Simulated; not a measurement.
## Electronic structure of AlH3O4···H2 in real space

```
atom    x (Å)    y (Å)    z (Å)
  Al   0.1866  -0.7893  -0.1170
   H  -1.3442   1.9562   0.2691
   O   1.2044  -0.2341   1.1223
   O  -1.4090  -1.3019   0.0934
   H  -0.7138   2.0599   0.6572
   O   0.9833  -1.2018  -1.6332
   O   0.5848   0.2367  -1.6871
   H   0.9795  -0.2409   2.0492
   H  -1.9088  -1.1780   0.8965
   H   1.4373   0.6930  -1.6504
```

The product side of a reaction path; geometry: PBE0-D4/def2-TZVP.

Method: RKS PBE0-D4/def2-TZVPP.

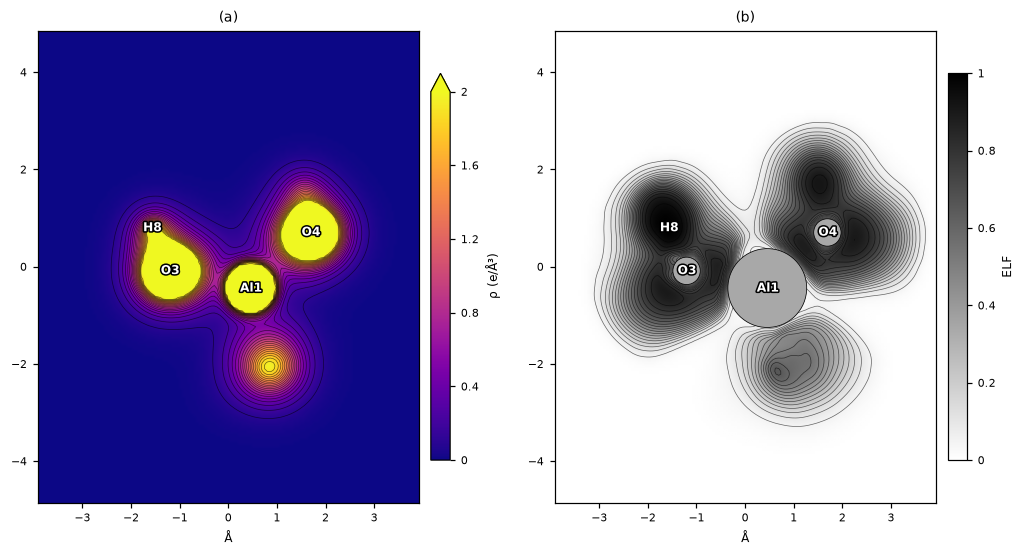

Figure 1. (a) electron density; (b) electron localisation function on the plane of atoms Al1, O3 and H8. Grey discs cover the atomic cores in the ELF map.

**What does the map show?**

Atoms in the plane: Al, O and H.
Al–O (1.69 Å): ρ at the midpoint is about 0.92 e/Å³; the ELF peaks at about 0.90 in the valence shell of O, 0.6 Å from its nucleus, and is about 0.40 at the midpoint.
O–H (0.95 Å): ρ is about 3.8 e/Å³ halfway; the ELF climbs to about 1 towards the hydrogen, as it does in any bond to H (an ordinary covalent bond to hydrogen).
The ELF also peaks beside O3 and O4, away from the bonds: lone-pair regions.

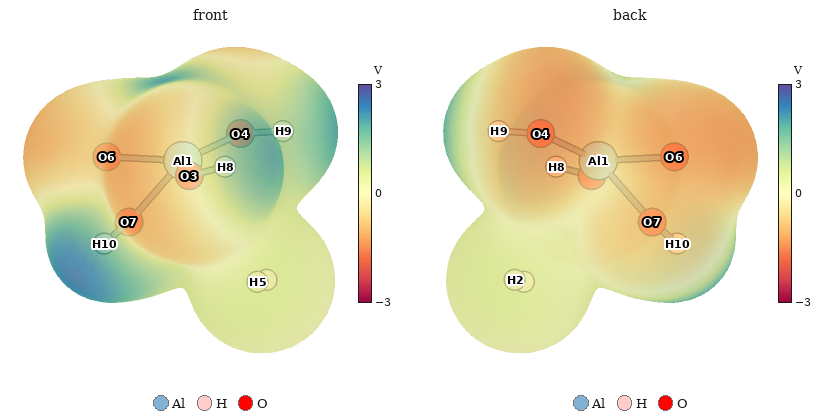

Figure 2. The electrostatic potential painted on the density surface at 0.001 e/bohr³, seen from the front and from behind; red is negative and blue positive.

**Which sites attract a positive test charge, and which a negative one?**

A positive charge is drawn to the negative regions and a negative charge to the positive ones. The most negative region (about −1.4 V, or −32 kcal/mol for a unit charge) lies over O4, the most positive (about +2.5 V, or +58 kcal/mol for a unit charge) over H10. O4 is a likely acceptor of a hydrogen bond.

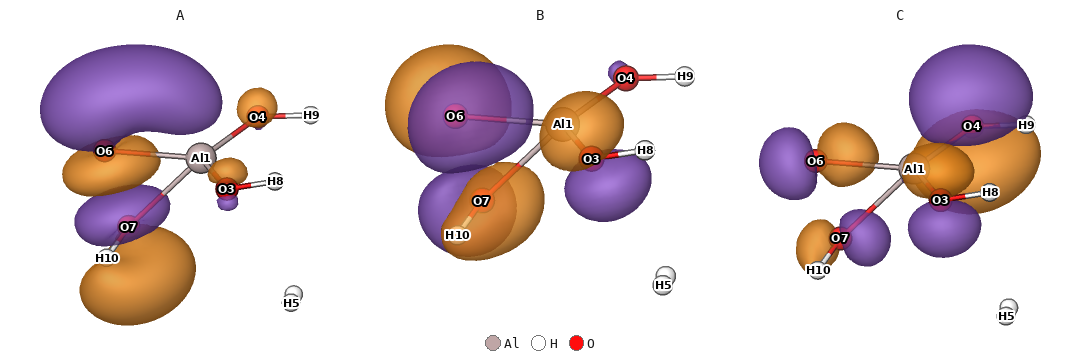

Figure 3. Three frontier orbitals at ±0.1 Å⁻³ᐟ² (orange and purple are the two phases), in no order.

**Order the three orbitals by energy and name them.**

C is the HOMO−1 (−9.00 eV). Its weight (Hirshfeld) is mainly on O4 (about 65 %), O6 (about 10 %) and O3 (about 10 %). B is the HOMO (−8.37 eV). By Hirshfeld shares it lies mainly on O6 (about 60 %), O7 (about 20 %) and O3 (about 10 %). A is the LUMO (−0.66 eV). Its weight (Hirshfeld) is mainly on O6 (about 40 %), O7 (about 30 %) and H10 (about 5 %).

**What is the HOMO–LUMO gap?**

7.71 eV between the orbital energies.

Timing: the PBE0-D4/def2-TZVPP run behind this (10 atoms in its input) took 2.5 s on 4 threads of Arm Neoverse V1. The command was `dft run in.yaml --threads 4 --pin off --events-out ev --progress --plain --max-ram 9574MiB`. The host was shared with other jobs. The program was a development build.
